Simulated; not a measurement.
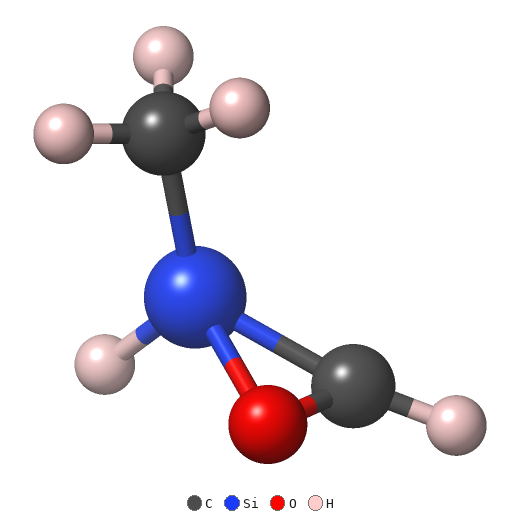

The species has charge +1 and is a spin singlet. The geometry was computed by an optimisation with PBE0-D4/def2-TZVP. No frequency run is at hand to confirm it as a minimum. Level of theory: RKS PBE0-D4/def2-TZVPP.

### What is the dispersion correction?

−10.7 kJ/mol.

### Give the LUMO energy (Kohn–Sham orbital) at this level.

−8.40 eV.

### Give the HOMO energy (Kohn–Sham orbital) at this level.

−14.55 eV.

Time and hardware: the PBE0-D4/def2-TZVPP run behind this (9 atoms in its input) took 1.1 s (wall time) on 2 threads of AMD EPYC 9R45. The host was shared with other jobs. The program was a development build.
